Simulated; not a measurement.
## Geometry relaxation, with input and output: AlNH4O

AlNH4O, computed with RKS r2SCAN-D4/def2-SVP.

The input holds or restrains some coordinates. It belongs to a series of runs on one base structure; here: pulled along the bonds that form and break, towards end B.

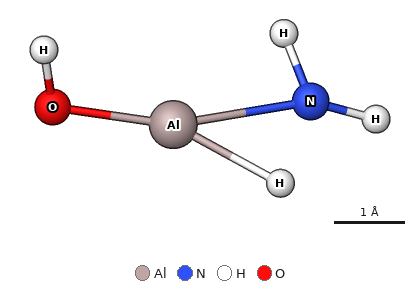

Figure 1. The input geometry (ball-and-stick view, seen at a tilt). Sticks mark near contacts. Bond lengths as drawn: Al–H 1.76 Å, Al–N 2.12 Å, Al–O 1.78 Å, H–N 1.06 Å and H–O 1.01 Å.

The input
```yaml
crystal:
  periodic: [false, false, false]
  atoms:
    - { symbol: Al, position_ang: [0.0, 0.0, 0.0] }
    - { symbol: "N", position_ang: [1.379, 0.0, 1.6102] }
    - { symbol: H, position_ang: [0.502, -0.2713, 2.1402] }
    - { symbol: H, position_ang: [2.256, 0.2713, 2.1402] }
    - { symbol: H, position_ang: [1.7491, 0.0, 0.1958] }
    - { symbol: O, position_ang: [-1.5415, 0.0, -0.89] }
    - { symbol: H, position_ang: [-2.0512, -0.8467, -0.6815] }
basis:
  gaussian: { orbitals: def2-SVP }
hamiltonian:
  xc: r2scan
  dispersion: d4
relax:
  f_tol: 0.15
  max_steps: 25
  restrain:
    - { distance: [1, 4], at: 1.06, k: 30.0 }
    - { distance: [0, 1], at: 3.12, k: 30.0 }
    - { distance: [0, 4], at: 2.76, k: 30.0 }
```

Run as:
```bash
dft run input.yaml --threads 1 --pin off --max-ram 2048MiB --backend cpu --events-out ev --progress --plain --runs-dir out
```

The program's output
```
The last accepted step is kept in [file] (removed where the run ends without a failure and the disk answers)
Engine: dft, x86_64-unknown-linux-gnu
Functional definition: r2SCAN
  parameter k0 = 0.174
  parameter k1 = 0.065
  parameter a1 = 4.9479
  exchange = r2scan_x(k0 = k0, k1 = k1, a1 = a1)
  correlation = r2scan_c
740 factors; their error is unknown
mean field evaluation 1: about -10175.0305 eV, gradient 8.0e1 eV
mean field evaluation 2: about -10095.6776 eV, gradient 1.7e2 eV
mean field evaluation 4: about -10183.9468 eV, gradient 4.2e1 eV
mean field evaluation 8: about -10188.6226 eV, gradient 1.9e-1 eV
mean field evaluation 16: about -10188.5908 eV, gradient 4.7e-4 eV
mean field -10188.59081911 eV, -374.4238065274 hartree, gradient 1.1e-5 eV, S^2 0.000000; 0 other end points of the search recorded, 0 dependent functions left out
the calculation of the forces begins
reference -10188.59083111 eV, -374.4238069683 hartree; 16, 16 occupied and 50, 50 virtual orbitals, 740 factors
relax step   1: F+E_penalty+E_count = -10188.60976343 eV  Δ(F+E_penalty+E_count) = +0.000e0 eV  max|allowed force component| = 1.595e0 eV/Å  E_restraint = 32.42364865 eV  max|allowed force component, restraints' pulls added| = 4.876e1 eV/Å  Δτ_max = 0.0000 Å  (29 SCF iters, accepted)
  distance N 1 - H 4 = 1.4620 Å
  distance Al 0 - N 1 = 2.1200 Å
  distance Al 0 - H 4 = 1.7600 Å
these checks for a lower state are left out or cut short: starts, cluster_reference, orbital_swaps, neighbouring_geometries, increment
740 factors; their error is unknown
mean field -10188.52838935 eV, -374.4215122760 hartree, gradient 1.4e-5 eV, S^2 0.000000; 0 other end points of the search recorded, 0 dependent functions left out
[... from here on the field's lines of each further geometry are left out, up to the last ...]
relax step   2: F+E_penalty+E_count = -10188.54976003 eV  Δ(F+E_penalty+E_count) = +6.000e-2 eV  max|allowed force component| = 4.079e0 eV/Å  E_restraint = 17.33576030 eV  max|allowed force component, restraints' pulls added| = 3.275e1 eV/Å  Δτ_max = 0.1980 Å  (37 SCF iters, accepted)
relax step   3: F+E_penalty+E_count = -10188.39914888 eV  Δ(F+E_penalty+E_count) = +1.506e-1 eV  max|allowed force component| = 9.428e0 eV/Å  E_restraint = 6.56913073 eV  max|allowed force component, restraints' pulls added| = 1.442e1 eV/Å  Δτ_max = 0.1947 Å  (36 SCF iters, accepted)
relax step   4: F+E_penalty+E_count = -10189.74530483 eV  Δ(F+E_penalty+E_count) = -1.346e0 eV  max|allowed force component| = 8.538e0 eV/Å  E_restraint = 1.33605540 eV  max|allowed force component, restraints' pulls added| = 7.934e0 eV/Å  Δτ_max = 0.1950 Å  (34 SCF iters, accepted)
relax step   5: F+E_penalty+E_count = -10191.26079056 eV  Δ(F+E_penalty+E_count) = -1.515e0 eV  max|allowed force component| = 2.744e0 eV/Å  E_restraint = 0.04850447 eV  max|allowed force component, restraints' pulls added| = 2.388e0 eV/Å  Δτ_max = 0.1915 Å  (35 SCF iters, accepted)
relax step   6: F+E_penalty+E_count = -10191.59175035 eV  Δ(F+E_penalty+E_count) = -3.310e-1 eV  max|allowed force component| = 2.868e0 eV/Å  E_restraint = 0.10715862 eV  max|allowed force component, restraints' pulls added| = 2.868e0 eV/Å  Δτ_max = 0.1941 Å  (32 SCF iters, accepted)
relax step   7: F+E_penalty+E_count = -10191.66024138 eV  Δ(F+E_penalty+E_count) = -6.849e-2 eV  max|allowed force component| = 1.561e0 eV/Å  E_restraint = 0.02928382 eV  max|allowed force component, restraints' pulls added| = 1.561e0 eV/Å  Δτ_max = 0.1999 Å  (33 SCF iters, accepted)
relax step   8: F+E_penalty+E_count = -10191.88543658 eV  Δ(F+E_penalty+E_count) = -2.252e-1 eV  max|allowed force component| = 8.983e-1 eV/Å  E_restraint = 0.01415492 eV  max|allowed force component, restraints' pulls added| = 8.983e-1 eV/Å  Δτ_max = 0.2000 Å  (33 SCF iters, accepted)
relax step   9: F+E_penalty+E_count = -10192.02482765 eV  Δ(F+E_penalty+E_count) = -1.394e-1 eV  max|allowed force component| = 7.539e-1 eV/Å  E_restraint = 0.00794070 eV  max|allowed force component, restraints' pulls added| = 6.297e-1 eV/Å  Δτ_max = 0.2000 Å  (33 SCF iters, accepted)
relax step  10: F+E_penalty+E_count = -10192.13518212 eV  Δ(F+E_penalty+E_count) = -1.104e-1 eV  max|allowed force component| = 7.651e-1 eV/Å  E_restraint = 0.01132139 eV  max|allowed force component, restraints' pulls added| = 6.233e-1 eV/Å  Δτ_max = 0.1949 Å  (33 SCF iters, accepted)
relax step  11: F+E_penalty+E_count = -10192.24464180 eV  Δ(F+E_penalty+E_count) = -1.095e-1 eV  max|allowed force component| = 6.164e-1 eV/Å  E_restraint = 0.00633943 eV  max|allowed force component, restraints' pulls added| = 3.712e-1 eV/Å  Δτ_max = 0.1973 Å  (33 SCF iters, accepted)
relax step  12: F+E_penalty+E_count = -10192.30995684 eV  Δ(F+E_penalty+E_count) = -6.532e-2 eV  max|allowed force component| = 6.212e-1 eV/Å  E_restraint = 0.00764645 eV  max|allowed force component, restraints' pulls added| = 1.741e-1 eV/Å  Δτ_max = 0.1983 Å  (33 SCF iters, accepted)
relax step  13: F+E_penalty+E_count = -10192.33702007 eV  Δ(F+E_penalty+E_count) = -2.706e-2 eV  max|allowed force component| = 6.229e-1 eV/Å  E_restraint = 0.00937799 eV  max|allowed force component, restraints' pulls added| = 2.493e-1 eV/Å  Δτ_max = 0.2000 Å  (33 SCF iters, accepted)
the calculation of the forces begins
reference -10192.32120795 eV, -374.5608957886 hartree; 16, 16 occupied and 50, 50 virtual orbitals, 740 factors
relax step  14: F+E_penalty+E_count = -10192.34427745 eV  Δ(F+E_penalty+E_count) = -7.257e-3 eV  max|allowed force component| = 7.244e-1 eV/Å  E_restraint = 0.00915451 eV  max|allowed force component, restraints' pulls added| = 5.967e-2 eV/Å  Δτ_max = 0.1183 Å  (28 SCF iters, accepted)
  distance N 1 - H 4 = 1.0388 Å
  distance Al 0 - N 1 = 3.1104 Å
  distance Al 0 - H 4 = 2.7682 Å
740 factors; their error is unknown
mean field evaluation 128: about -10191.9311 eV, gradient 1.4e1 eV
```

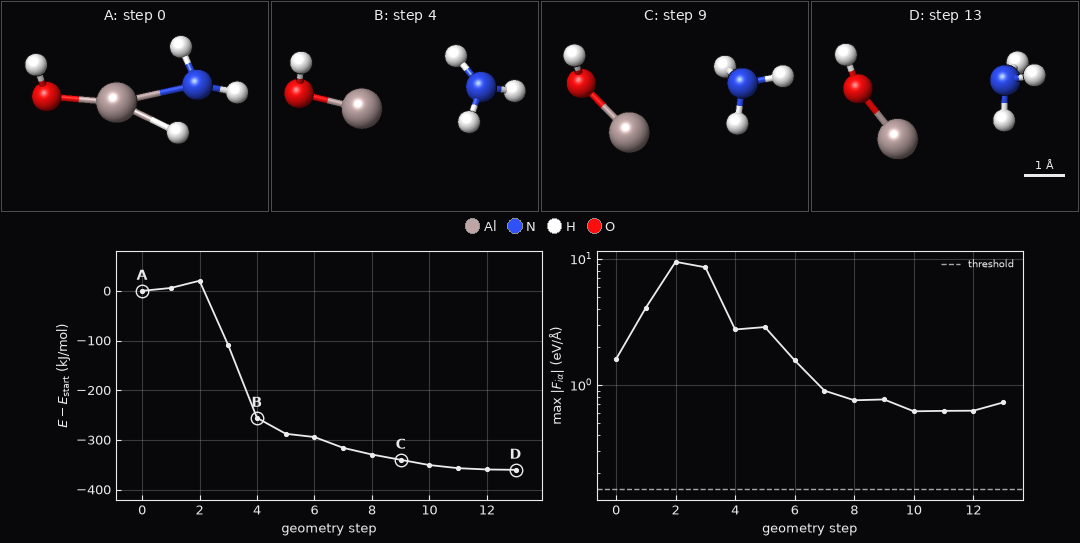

Figure 2. Frames of the restrained relaxation (ball-and-stick view, seen at a tilt) above the curves, on which the letters mark them (the first geometry is step 0 here and step 1 in the log).

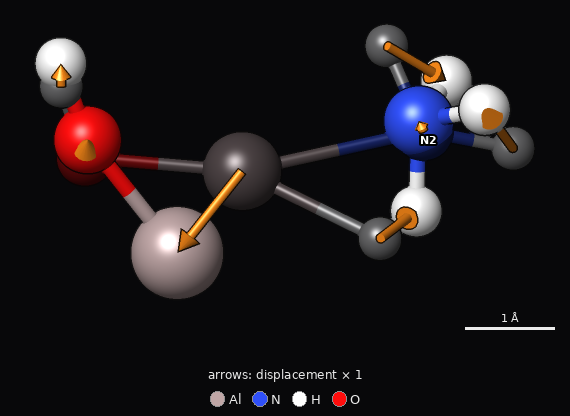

Figure 3. Start (faint) and end (solid) with the displacements as orange arrows, at true length (ball-and-stick view, seen at a tilt). The two geometries are laid on each other by the best rigid fit. The largest move after the best rigid fit is that of Al1, 1.18 Å. Largest moves by element: Al 1.18 Å, H 1.13 Å, O 0.42 Å, N 0.14 Å. Among the contacts that change: Al1–H5 1.760 → 2.768 Å, Al1–N2 2.120 → 3.110 Å, N2–H5 1.462 → 1.039 Å, Al1–O6 1.780 → 1.690 Å. New bonds form: N2–H5 (1.46 → 1.04 Å). Bonds break: Al1–H5 (1.76 → 2.77 Å), Al1–N2 (2.12 → 3.11 Å). Among the angles that change: Al1–O6–H7 109.5° → 161.6°, H3–N2–H4 120.0° → 106.8°. After 13 geometry steps the energy has fallen by 360.3 kJ/mol. The largest force component goes from 1.6 to 0.72 eV/Å. (Atoms are counted from 1 in the order of the input.)

```
mean field -10192.32119633 eV, -374.5608953617 hartree, gradient 1.2e-5 eV, S^2 0.000000; 1 other end points of the search recorded, 0 dependent functions left out
the calculation of the forces begins
reference -10192.32120795 eV, -374.5608957886 hartree; 16, 16 occupied and 50, 50 virtual orbitals, 740 factors
Total energy: -10192.34428907 eV, -374.5617440041 hartree
Atom 0 at    -0.120364     0.304448    -1.123191 Å, force    -0.042851    -0.046140     0.071424 eV/Å
Atom 1 at     1.301392    -0.026312     1.623436 Å, force     0.178601     0.358592    -0.724425 eV/Å
Atom 2 at     1.186495     0.644647     2.383961 Å, force     0.006642    -0.003066     0.016663 eV/Å
Atom 3 at     1.952974    -0.738983     1.954540 Å, force    -0.003420     0.000714    -0.002244 eV/Å
Atom 4 at     1.794967     0.486862     0.867093 Å, force    -0.136313    -0.305714     0.645430 eV/Å
Atom 5 at    -1.574720    -0.498262    -0.811831 Å, force     0.057013     0.035704    -0.048437 eV/Å
Atom 6 at    -2.247343    -1.019101    -0.379108 Å, force    -0.059672    -0.040089     0.041589 eV/Å
Dipole moment:     0.152718    -0.119021     0.537123 e Å
```

Trajectory as extended XYZ (Å, eV, eV/Å), 14 frames, from step=1 to step=14
```
7
Properties=species:S:1:pos:R:3:forces:R:3 step=1 energy=-10188.60976
Al    0.0000    0.0000    0.0000    0.5662   0.5902  -1.2852
N     1.3790    0.0000    1.6102    1.2231   1.0827  -0.8919
H     0.5020   -0.2713    2.1402    0.7622  -0.5032   0.0960
H     2.2560    0.2713    2.1402   -1.5954  -0.1989   0.2482
H     1.7491    0.0000    0.1958   -1.4046  -0.8284   0.8541
O    -1.5415    0.0000   -0.8900   -0.1670  -1.5618   1.5222
H    -2.0512   -0.8467   -0.6815    0.6156   1.4193  -0.5434
7
Properties=species:S:1:pos:R:3:forces:R:3 step=2 energy=-10188.54976
Al   -0.1707    0.0050   -0.1002    3.0354   0.3579   0.5475
N     1.4601   -0.0022    1.6336    0.1757   0.1924  -3.1040
H     0.5196   -0.2711    2.1355    2.1288   0.0573  -1.5338
H     2.2635    0.2758    2.1540    0.5999   0.3341   1.5244
H     1.8553   -0.0057    0.2822   -2.4901  -0.7264   4.0790
O    -1.5817   -0.0041   -0.9059   -3.3885  -0.8860  -1.0007
H    -2.0527   -0.8443   -0.6842   -0.0613   0.6707  -0.5123
7
Properties=species:S:1:pos:R:3:forces:R:3 step=3 energy=-10188.39915
Al   -0.3339    0.0103   -0.2063    9.3823   0.5700   4.4338
N     1.5641   -0.0093    1.6380   -3.2227  -1.4688  -4.8769
H     0.5495   -0.2662    2.1084    3.6719   0.7088  -2.2345
H     2.2855    0.2830    2.1748    2.8430   1.1958   2.8872
H     1.9264   -0.0122    0.4237   -2.3920  -0.4450   5.1338
O    -1.6381   -0.0078   -0.9345   -9.4284  -0.3681  -4.8914
H    -2.0601   -0.8444   -0.6892   -0.8540  -0.1927  -0.4520
7
Properties=species:S:1:pos:R:3:forces:R:3 step=4 energy=-10189.74531
Al   -0.4366    0.0406   -0.3139    8.5381   0.9083   3.7155
N     1.6552   -0.0441    1.6467   -2.8025  -1.3447  -2.3672
H     0.6246   -0.2496    2.0634    3.7692   0.7553  -1.9852
H     2.3397    0.3061    2.2284    1.5852   0.9435   2.0757
H     1.9998   -0.0209    0.6041   -1.9017  -0.3564   2.9175
O    -1.7817   -0.0159   -1.0071   -7.9337   0.0282  -4.1394
H    -2.1076   -0.8630   -0.7068   -1.2545  -0.9342  -0.2171
7
Properties=species:S:1:pos:R:3:forces:R:3 step=5 energy=-10191.26079
Al   -0.4511    0.1230   -0.4485    2.7436   0.7493   0.5970
N     1.7333   -0.1116    1.7048   -0.3449  -0.8023  -0.2419
H     0.7485   -0.2262    2.0193    1.4121   0.3972  -0.7908
H     2.3713    0.3517    2.3108    0.2399   0.4625   0.7655
H     2.0274   -0.0489    0.7238   -0.9229  -0.0797   0.6890
O    -1.9606   -0.0239   -1.0747   -2.3877  -0.7838  -0.5998
H    -2.1753   -0.9108   -0.7206   -0.7401   0.0568  -0.4189
7
Properties=species:S:1:pos:R:3:forces:R:3 step=6 energy=-10191.59175
Al   -0.3665    0.1974   -0.5991   -0.5829   0.4132  -0.5443
N     1.7597   -0.2154    1.7369    1.0885  -0.2358   0.6584
H     0.7622   -0.1707    1.9215    0.1873   0.2805  -0.3119
H     2.2986    0.4074    2.3538   -0.4931  -0.2172  -0.3564
H     2.0559   -0.0959    0.7670   -0.5424   0.1258   0.3384
O    -2.0871   -0.0324   -0.9277    1.2648   2.5012  -0.1801
H    -2.1295   -0.9371   -0.7374   -0.9221  -2.8676   0.3959
7
Properties=species:S:1:pos:R:3:forces:R:3 step=7 energy=-10191.66024
Al   -0.3681    0.0248   -0.5561   -1.0259   0.3759  -0.5471
N     1.7840   -0.2032    1.7414    1.3592  -0.1296   0.1158
H     0.8013   -0.0516    1.9429    0.0993   0.3589  -0.1942
H     2.3902    0.2971    2.4182   -0.6356  -0.2619  -0.5566
H     2.0636    0.0348    0.7714   -0.5674   0.0205   0.9564
O    -2.1195   -0.0015   -0.9129    1.5615   0.5427   0.3485
H    -2.2582   -0.9471   -0.8900   -0.7912  -0.9066  -0.1228
7
Properties=species:S:1:pos:R:3:forces:R:3 step=8 energy=-10191.88544
Al   -0.2937    0.0827   -0.6820   -0.2193   0.2872  -0.3671
N     1.7261   -0.2395    1.7021    0.2153  -0.1189  -0.4331
H     0.7733    0.1007    1.8786    0.4977   0.1852   0.0192
H     2.3492    0.1025    2.4402   -0.2273   0.0497  -0.1381
H     2.0436    0.1522    0.7943   -0.2871  -0.1138   0.8418
O    -2.0191   -0.0513   -0.8384    0.2832  -0.8983   0.1552
H    -2.2860   -0.9939   -0.7800   -0.2625   0.6088  -0.0780
7
Properties=species:S:1:pos:R:3:forces:R:3 step=9 energy=-10192.02483
Al   -0.2159    0.1003   -0.8466   -0.2016   0.2160  -0.2785
N     1.6397   -0.2492    1.6508    0.0967   0.2927  -0.4369
H     0.7722    0.2280    1.9309    0.3959   0.0375   0.0333
H     2.3212   -0.0922    2.4042   -0.2085  -0.0188  -0.1592
H     1.9847    0.2744    0.8202   -0.1881  -0.2882   0.7539
O    -1.9370   -0.1002   -0.7792    0.3002  -0.6297   0.1102
H    -2.2714   -1.0078   -0.6655   -0.1946   0.3905  -0.0229
7
Properties=species:S:1:pos:R:3:forces:R:3 step=10 energy=-10192.13518
Al   -0.1534    0.2018   -1.0008   -0.5808  -0.0128  -0.0560
N     1.5312   -0.2531    1.6045    0.2520   0.7651  -0.0162
H     0.7786    0.3556    1.9736    0.4276  -0.2829   0.0088
H     2.2625   -0.2682    2.3484   -0.5842  -0.0110  -0.5865
H     1.9258    0.3259    0.8321   -0.0685  -0.4255   0.6695
O    -1.8326   -0.1669   -0.7190    0.4721  -0.6232   0.0564
H    -2.2187   -1.0417   -0.5238    0.0818   0.5903  -0.0760
7
Properties=species:S:1:pos:R:3:forces:R:3 step=11 energy=-10192.24464
Al   -0.1461    0.2696   -1.0401   -0.2503  -0.0235  -0.0232
N     1.4492   -0.2046    1.5989    0.2468   0.5300  -0.3050
H     0.8685    0.4880    2.0890    0.1475  -0.1397  -0.0343
H     2.2127   -0.4262    2.2554   -0.2633  -0.0008  -0.2596
H     1.8868    0.3456    0.8324   -0.1059  -0.3372   0.6164
O    -1.7497   -0.2598   -0.7407    0.1348  -0.3712   0.0638
H    -2.2280   -1.0592   -0.4800    0.0903   0.3423  -0.0581
7
Properties=species:S:1:pos:R:3:forces:R:3 step=12 energy=-10192.30996
Al   -0.1467    0.3200   -1.0643   -0.1282  -0.0471   0.0244
N     1.3880   -0.1376    1.6066    0.2075   0.4154  -0.5387
H     0.9905    0.5906    2.2070    0.0615  -0.0713  -0.0042
H     2.1365   -0.5768    2.1522   -0.1232   0.0239  -0.1050
H     1.8565    0.3866    0.8417   -0.1142  -0.3124   0.6212
O    -1.6704   -0.3746   -0.7815    0.0123  -0.1741   0.0483
H    -2.2610   -1.0548   -0.4469    0.0843   0.1656  -0.0461
7
Properties=species:S:1:pos:R:3:forces:R:3 step=13 energy=-10192.33702
Al   -0.1308    0.3350   -1.1124   -0.0684  -0.0653   0.0762
N     1.3244   -0.0751    1.6056    0.2512   0.3939  -0.4760
H     1.0949    0.6337    2.3099    0.0448  -0.1264  -0.0889
H     2.0229   -0.6918    2.0345   -0.1364   0.1083  -0.1125
H     1.8163    0.4439    0.8524   -0.1123  -0.3163   0.6229
O    -1.5857   -0.4622   -0.7871   -0.1364  -0.1381   0.0620
H    -2.2486   -1.0303   -0.3879    0.1574   0.1439  -0.0837
7
Properties=species:S:1:pos:R:3:forces:R:3 step=14 energy=-10192.34428
Al   -0.1204    0.3044   -1.1232   -0.0429  -0.0461   0.0714
N     1.3014   -0.0263    1.6234    0.1786   0.3586  -0.7244
H     1.1865    0.6446    2.3840    0.0066  -0.0031   0.0167
H     1.9530   -0.7390    1.9545   -0.0034   0.0007  -0.0022
H     1.7950    0.4869    0.8671   -0.1363  -0.3057   0.6454
O    -1.5747   -0.4983   -0.8118    0.0570   0.0357  -0.0484
H    -2.2473   -1.0191   -0.3791   -0.0597  -0.0401   0.0416
```

Key numbers

- outcome: converged under the restraints of the input
- total energy: −10192.3443 eV
- mean-field energy: −10192.3212 eV
- largest force (length of the vector) at the end, held atoms and coordinates included: 0.828 eV/Å
- hardware: 1 thread of Intel Xeon (Granite Rapids), 32 GiB of memory available, shared host
- wall time: 19 s
- peak memory: 0.15 GiB
